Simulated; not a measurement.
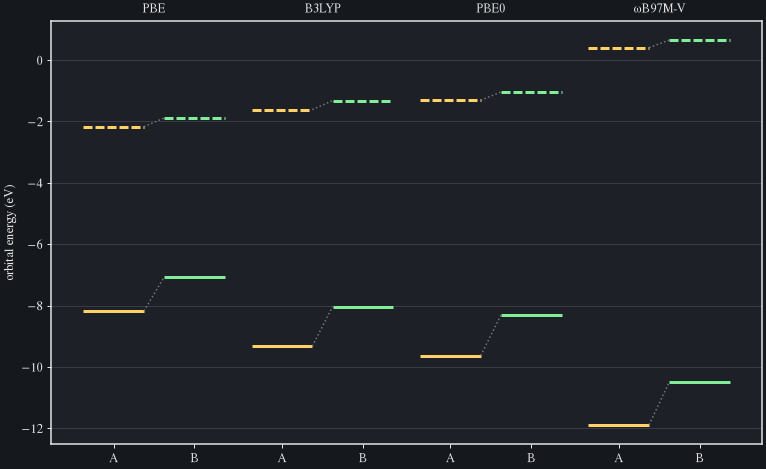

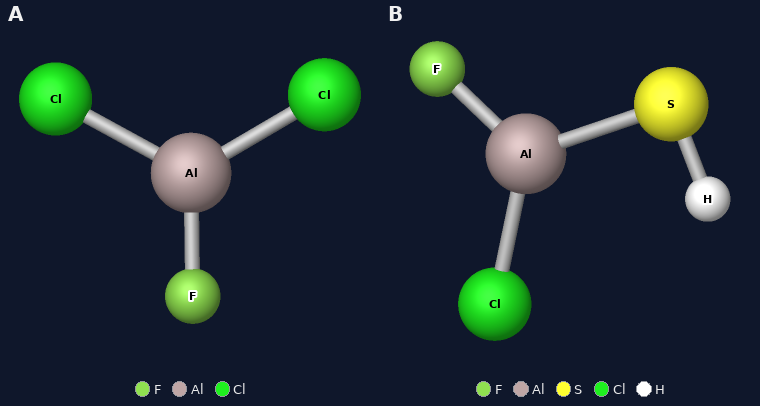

One change: A, AlCl₂F (SMILES [F][Al]([Cl])[Cl]), becomes B, AlHSClF (SMILES [F][Al]([SH])[Cl]). Cl on Al is replaced by SH. HOMO (solid) and LUMO (dashed) computed in def2-TZVPP at PBE0-D4/def2-TZVP geometries, both minima by their frequencies, gas phase. Empty levels above zero depend strongly on the basis.

**What does the change do to HOMO and LUMO?**

PBE: the HOMO rises by 1.11 eV, the LUMO rises by 0.29 eV, and the separation goes from 6.00 to 5.19 eV. B3LYP: the HOMO rises by 1.29 eV, the LUMO rises by 0.29 eV, and the separation goes from 7.71 to 6.71 eV. PBE0: the HOMO rises by 1.32 eV, the LUMO rises by 0.27 eV, and the separation goes from 8.32 to 7.27 eV. ωB97M-V: the HOMO rises by 1.40 eV, the LUMO rises by 0.24 eV, and the separation goes from 12.30 to 11.14 eV.

**Do the functionals agree on the effect?**

They agree on the direction for both levels; the HOMO shift lies between 1.11 and 1.40 eV and the LUMO shift between 0.24 and 0.29 eV, while the separations themselves differ by up to 6.3 eV between functionals.
